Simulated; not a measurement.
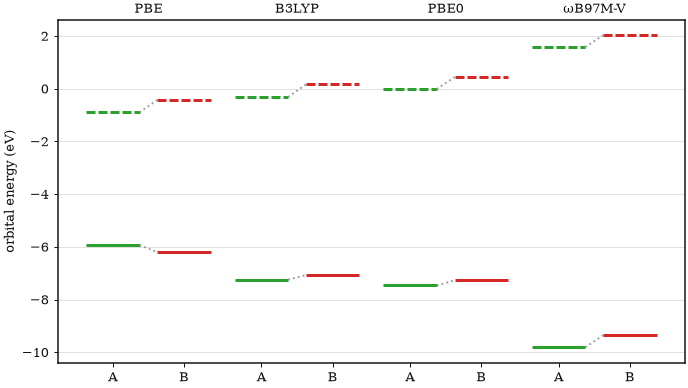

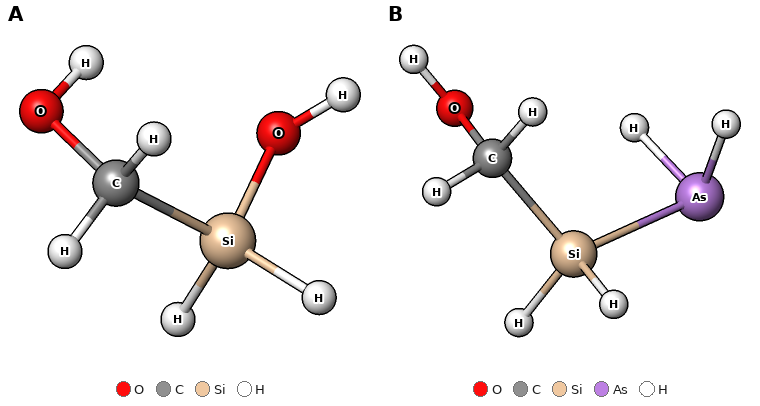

One change: A, CH₆O₂Si (SMILES OC[SiH2]O), becomes B, CH₇AsOSi (SMILES OC[SiH2][AsH2]). OH on Si is replaced by AsH₂. HOMO (solid) and LUMO (dashed) computed in def2-TZVPP at PBE0-D4/def2-TZVP geometries, both minima by their frequencies, gas phase. Empty levels above zero depend strongly on the basis.

What does the change do to HOMO and LUMO?

PBE: the HOMO falls by 0.27 eV, the LUMO rises by 0.47 eV, and the separation goes from 5.04 to 5.78 eV. B3LYP: the HOMO rises by 0.17 eV, the LUMO rises by 0.48 eV, and the separation goes from 6.93 to 7.24 eV. PBE0: the HOMO rises by 0.19 eV, the LUMO rises by 0.45 eV, and the separation goes from 7.45 to 7.71 eV. ωB97M-V: the HOMO rises by 0.47 eV, the LUMO rises by 0.45 eV, and the separation goes from 11.39 to 11.38 eV.

Do the functionals agree on the effect?

Not on every direction; the HOMO shift lies between −0.27 and 0.47 eV and the LUMO shift between 0.45 and 0.48 eV, while the separations themselves differ by up to 6.4 eV between functionals.

Caveats: one conformer of each flexible molecule.
